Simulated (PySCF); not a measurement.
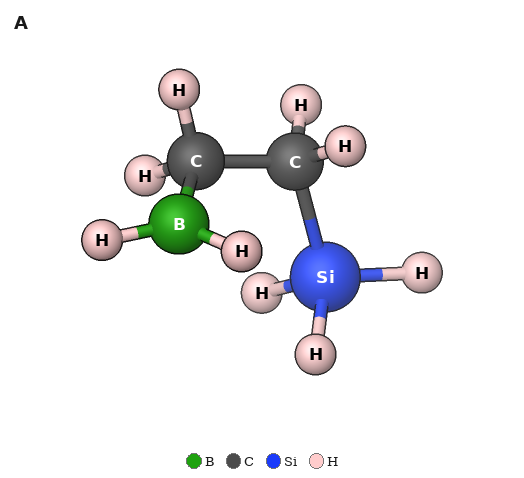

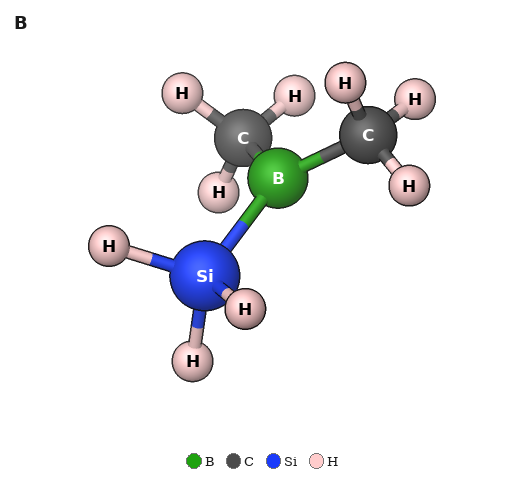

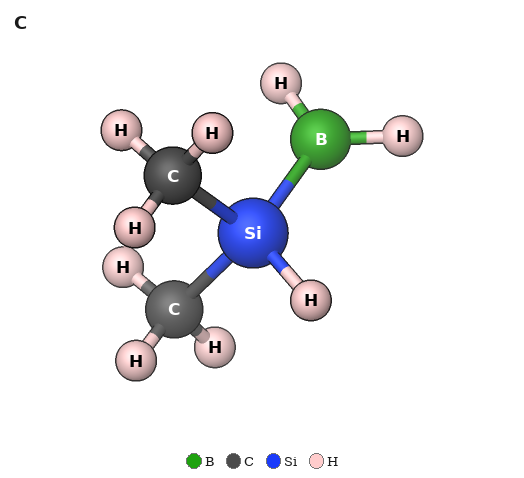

3 stationary structures of one formula. Geometries: GFN2-xTB. Electronic energies: PBE0/pcSseg-1 (PySCF 2.14.0), without zero-point energy. No frequency run is at hand to confirm each as a minimum. Each is one conformer, not always the lowest.

Are they conformers, stereoisomers or constitutional isomers?

Answer. They are constitutional isomers of C2H9BSi: A `BCC[SiH3]`, B `CB(C)[SiH3]`, C `B[SiH](C)C`.

Rank them by energy, lowest first.

Answer. B is lowest; C lies 0.435 eV above it, A lies 0.625 eV above it.

The geometry is semi-empirical. Around B, Si such bond lengths and angles can be off by a tenth of an ångström or more and by several degrees, and values that hang on the shape move with them.

Cost: 3 timed runs behind this (PBE0/pcSseg-1 NMR shielding; inputs of 13 atoms) needed 19 to 25 s of wall time each, on one thread of Arm Neoverse V1. The hosts were shared, so the times are rough.
